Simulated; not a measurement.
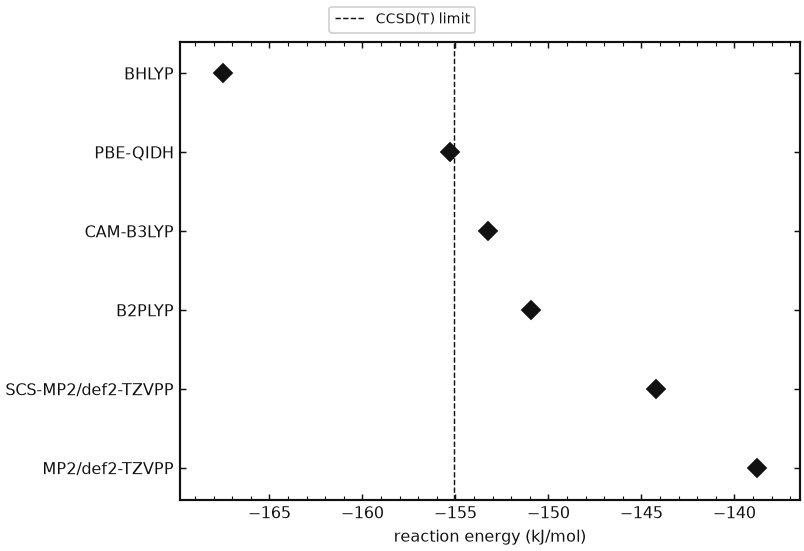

Electronic reaction energy of CH₃CdCl ([CH3][Cd][Cl]) + HBr (Br) → CdBrCl ([Cl][Cd][Br]) + CH₄ (C) (SMILES in brackets) at several levels (functionals in def2-TZVPP unless a basis is named), isolated molecules at PBE0-D4 triple-zeta geometries, minima by their frequencies, no zero-point or thermal terms. The line is frozen-core CCSD(T) at the basis limit (MP2 extrapolated from triple and quadruple zeta, plus CCSD(T) less MP2 in a smaller set). PBE-QIDH and B2PLYP hold a correlation term that converges slowly with the basis, so part of the distance to the limit is basis error. No dispersion term is added to PBE-QIDH and B2PLYP. The distance of SCS-MP2/def2-TZVPP and MP2/def2-TZVPP to the limit includes basis error. Core potentials past Kr. The limit lies 11.6 kJ/mol from CCSD(T)/def2-TZVPP, so the line itself is uncertain by a part of that.

Which level comes closest to the line (CCSD(T) limit), and which misses most?

Answer. Closest PBE-QIDH (−155.3 kJ/mol), against −155.1 kJ/mol; farthest MP2/def2-TZVPP (−138.8 kJ/mol).

Give the values.

Answer.
| level | kJ/mol | less CCSD(T) limit |
| --- | --- | --- |
| BHLYP | −167.5 | −12.4 |
| PBE-QIDH | −155.3 | −0.2 |
| CAM-B3LYP | −153.3 | 1.8 |
| B2PLYP | −150.9 | 4.2 |
| SCS-MP2/def2-TZVPP | −144.2 | 10.9 |
| MP2/def2-TZVPP | −138.8 | 16.3 |
| CCSD(T) limit | −155.1 | 0.0 |

Caveats: no scalar relativity up to krypton; outer-core shells are correlated without core-valence functions, which makes the correlated values less sure.
